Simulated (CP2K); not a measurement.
**PM3 run of PH (SMILES [PH])**

Aim: the vertical ionisation energy of PH at PM3, from 2 runs. 

The results are computed with CP2K 2026.2.

8 further runs of the same task are left out: 4 that didn't finish, 4 set aside as unsound or not needed.

## (1) The system as given

PH has 2 atoms, charge 0, and is taken as a triplet. As SMILES, `[PH]`. The coordinates come from a PBE0-D4/def2-TZVP relaxation.

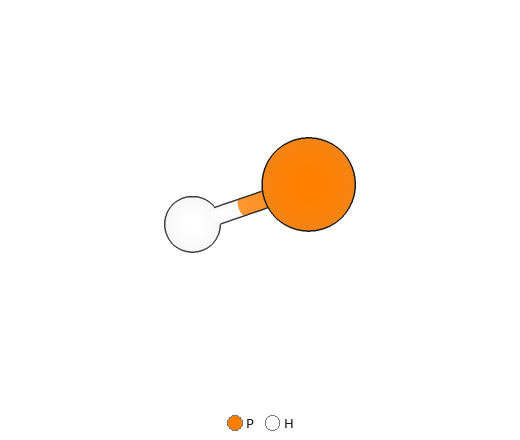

The structure, seen from a chosen angle (phosphorus orange, hydrogen white).

## (2) A single-point energy at PM3

Input file molecule.xyz:

```xyz
2

P      0.000000     0.000000    -0.014610
H      0.000000     0.000000     1.413680
```

Input file run.inp:

```
&global
  project run
  run_type ENERGY
  print_level MEDIUM
&end global

&force_eval
  method QS
  &dft
    multiplicity 3
    unrestricted_kohn_sham T
    &qs
      method PM3
      eps_default 1.0E-10
      &se
        &coulomb
          cutoff [angstrom] 50
          rc_range [angstrom] 0
        &end coulomb
        &exchange
          cutoff [angstrom] 50
          rc_range [angstrom] 0
        &end exchange
      &end se
    &end qs
    &poisson
      periodic NONE
      poisson_solver ANALYTIC
    &end poisson
    &scf
      scf_guess ATOMIC
      eps_scf 1.0E-06
      max_scf 50
      &ot
        minimizer DIIS
        preconditioner FULL_ALL
      &end ot
      &outer_scf
        eps_scf 1.0E-06
        max_scf 8
      &end outer_scf
    &end scf
    &print
      &moments
        periodic F
        reference COM
        max_moment 1
      &end moments
      &mo_cubes
        nlumo 1
        nhomo -1
        write_cube F
      &end mo_cubes
      &hirshfeld OFF
      &end hirshfeld
    &end print
  &end dft
  &subsys
    &cell
      abc 16 16 17.4
      periodic NONE
    &end cell
    &topology
      coord_file_name molecule.xyz
      coord_file_format XYZ
      &center_coordinates
      &end center_coordinates
    &end topology
  &end subsys
&end force_eval
```

The run is started by

```
$ OMP_NUM_THREADS=1 cp2k.psmp -i run.inp > run.out 2>&1
```

The program printed:

```text
CP2K| version string:                                       CP2K version 2026.2
[...]
 GLOBAL| Method name                                                        CP2K
[...]
 GLOBAL| Run type                                                         ENERGY
[...]
                             - Atoms:                                          2
[...]
                             - Spherical basis functions:                      5
[...]
 Number of electrons:                                                          4
[...]
     1 OT DIIS     0.15E+00    0.0     0.21007297        -4.5768931471 -4.58E+00
[...]
    23 OT DIIS     0.15E+00    0.0     0.00000087        -4.9316700676 -2.89E-11
  *** SCF run converged in    23 steps ***
  Core-core repulsion energy [eV]:                             37.68375460380014
  Core Hamiltonian energy [eV]:                              -187.63012274844485
  Two-electron integral energy [eV]:                           31.49760176480338
  Electronic energy [eV]:                                    -171.88132186604315
  Total energy [eV]:                                         -134.19756726224301
  Atomic reference energy [eV]:                               136.56887647780539
  Heat of formation [kcal/mol]:                                54.68369392227766
[...]
 SE_DIPOLE| Moment [Debye]          0.00000069       0.00000468      -1.02601311
 SE_DIPOLE| Derivative [a.u.]       0.00000000       0.00000000       0.00000000
 *** WARNING in qs_scf_post_se.F:140 :: Printing of MO cube files not ***
 *** implemented for Semi-Empirical method.                           ***
 ENERGY| Total FORCE_EVAL ( QS ) energy [hartree]             -4.931670067559226
[...]
```

Run time: 0.44 s. Hardware: 1 thread of Arm Neoverse V2, shared host.

## (3) The doublet cation

molecule.xyz is that of step 2.

Input file calc.inp:

```
&GLOBAL
  PROJECT_NAME calc
  RUN_TYPE ENERGY
  PRINT_LEVEL MEDIUM
&END GLOBAL
&FORCE_EVAL
  METHOD QS
  &DFT
    CHARGE 1
    MULTIPLICITY 2
    UNRESTRICTED_KOHN_SHAM T
    &QS
      METHOD PM3
      EPS_DEFAULT 1.0E-10
      &SE
        &COULOMB
          CUTOFF [angstrom] 50
          RC_RANGE [angstrom] 0
        &END COULOMB
        &EXCHANGE
          CUTOFF [angstrom] 50
          RC_RANGE [angstrom] 0
        &END EXCHANGE
      &END SE
    &END QS
    ! no periodic images
    &POISSON
      PERIODIC NONE
      POISSON_SOLVER ANALYTIC
    &END POISSON
    ! SCF settings
    &SCF
      SCF_GUESS ATOMIC
      EPS_SCF 1.0E-06
      MAX_SCF 50
      &OT
        MINIMIZER DIIS
        PRECONDITIONER FULL_ALL
      &END OT
      &OUTER_SCF
        EPS_SCF 1.0E-06
        MAX_SCF 8
      &END OUTER_SCF
    &END SCF
    ! extra output
    &PRINT
      &MOMENTS
        PERIODIC F
        REFERENCE COM
        MAX_MOMENT 1
      &END MOMENTS
      &MO_CUBES
        NLUMO 1
        NHOMO -1
        WRITE_CUBE F
      &END MO_CUBES
      &HIRSHFELD OFF
      &END HIRSHFELD
    &END PRINT
  &END DFT
  ! atoms, cell and kinds
  &SUBSYS
    ! box in angstrom
    &CELL
      ABC 16 16 17.4
      PERIODIC NONE
    &END CELL
    &TOPOLOGY
      COORD_FILE_NAME molecule.xyz
      COORD_FILE_FORMAT XYZ
      &CENTER_COORDINATES
      &END CENTER_COORDINATES
    &END TOPOLOGY
  &END SUBSYS
&END FORCE_EVAL
```

The run is started by

```
$ OMP_NUM_THREADS=1 cp2k.psmp calc.inp > calc.out
```

The program printed:

```text
CP2K| version string:                                       CP2K version 2026.2
[...]
 GLOBAL| Method name                                                        CP2K
[...]
 GLOBAL| Run type                                                         ENERGY
[...]
                             - Atoms:                                          2
[...]
                             - Spherical basis functions:                      5
[...]
 Number of electrons:                                                          3
[...]
     1 OT DIIS     0.15E+00    0.0     0.20516246        -4.2442293185 -4.24E+00
[...]
    21 OT DIIS     0.15E+00    0.0     0.00000071        -4.6067474150 -2.83E-11
  *** SCF run converged in    21 steps ***
  Core-core repulsion energy [eV]:                             37.68375460380014
  Core Hamiltonian energy [eV]:                              -156.72436399358148
  Two-electron integral energy [eV]:                          -12.63072570266563
  Electronic energy [eV]:                                    -163.03972684491430
  Total energy [eV]:                                         -125.35597224111416
  Atomic reference energy [eV]:                               136.56887647780539
  Heat of formation [kcal/mol]:                               258.57573497162838
[...]
 SE_DIPOLE| Moment [Debye]          0.00000036      -0.00000191      -0.51171256
 SE_DIPOLE| Derivative [a.u.]       0.00000000       0.00000000       0.00000000
 *** WARNING in qs_scf_post_se.F:140 :: Printing of MO cube files not ***
 *** implemented for Semi-Empirical method.                           ***
 ENERGY| Total FORCE_EVAL ( QS ) energy [hartree]             -4.606747415049638
[...]
```

Wall time 0.42 s (1 thread of Arm Neoverse V2, shared host).

## (4) Outcome

At PM3:

| quantity | value |
| --- | --- |
| triplet PH: total energy | -4.93167 Eh |
| triplet PH: dipole moment | 1.03 D |
| triplet PH: heat of formation | 54.7 kcal/mol |
| doublet cation: total energy | -4.60675 Eh |
| doublet cation: heat of formation | 258.6 kcal/mol |
| vertical ionisation energy (to the doublet cation) | 8.842 eV |

Removing an electron at fixed nuclei costs 8.84 eV (204 kcal/mol).
